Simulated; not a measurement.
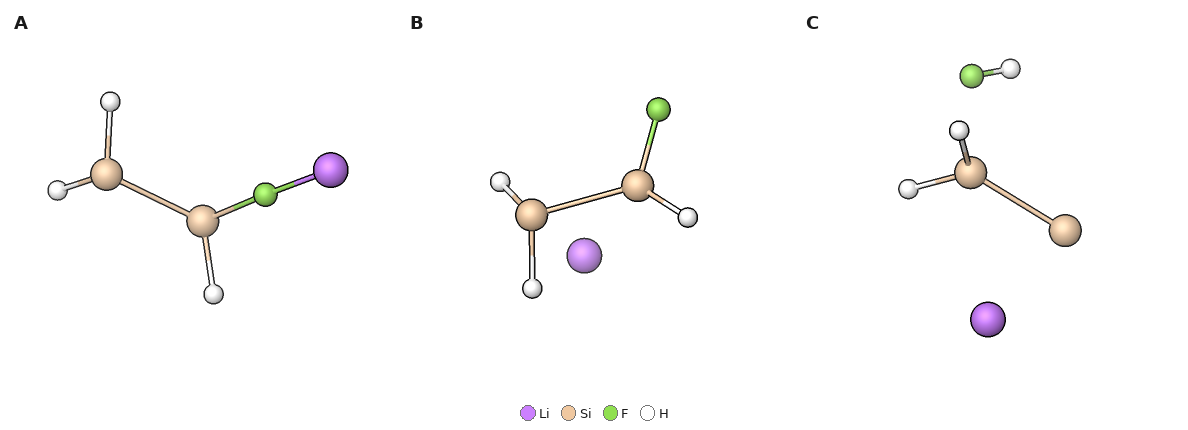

3 stationary structures of one formula. State: charge +1, singlet. Geometries: PBE-D4/def2-SVP. Electronic energies: PBE-D4/def2-SVP, without zero-point energy. No frequency run is at hand to confirm each as a minimum. Each is one conformer, not always the lowest.

### Which is lowest in energy, and by how much?

A is lowest (C1); B lies 0.539 eV above it (C1), C lies 2.741 eV above it (Cs).

Time and hardware: 3 timed runs behind this (inputs of 7 atoms) took 26 to 56 s of wall time each, on 2 threads of Arm Neoverse V1. The hosts were shared, and the program was a development build.
